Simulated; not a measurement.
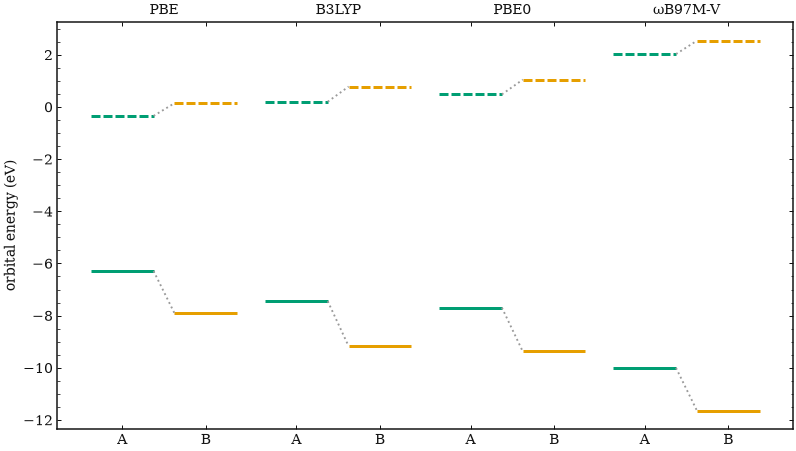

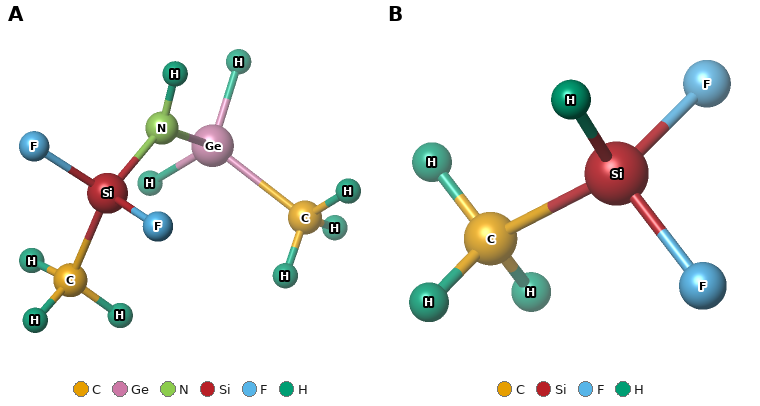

One change: A, C₂H₉F₂GeNSi (SMILES [CH3][GeH2][NH][Si](C)(F)F), becomes B, CH₄F₂Si (SMILES C[SiH](F)F). CH₆GeN (bound through N) on Si is replaced by H. HOMO (solid) and LUMO (dashed) computed in def2-TZVPP at PBE0-D4/def2-TZVP geometries, both minima by their frequencies, gas phase. Empty levels above zero depend strongly on the basis.

What does the change do to HOMO and LUMO?

Answer. PBE: the HOMO falls by 1.62 eV, the LUMO rises by 0.49 eV, and the separation goes from 5.95 to 8.05 eV. B3LYP: the HOMO falls by 1.73 eV, the LUMO rises by 0.58 eV, and the separation goes from 7.65 to 9.95 eV. PBE0: the HOMO falls by 1.68 eV, the LUMO rises by 0.57 eV, and the separation goes from 8.17 to 10.42 eV. ωB97M-V: the HOMO falls by 1.64 eV, the LUMO rises by 0.51 eV, and the separation goes from 12.03 to 14.18 eV.

Do the functionals agree on the effect?

Answer. They agree on the direction for both levels; the HOMO shift lies between −1.73 and −1.62 eV and the LUMO shift between 0.49 and 0.58 eV, while the separations themselves differ by up to 6.1 eV between functionals.

Known limits of this run: one conformer of each flexible molecule.
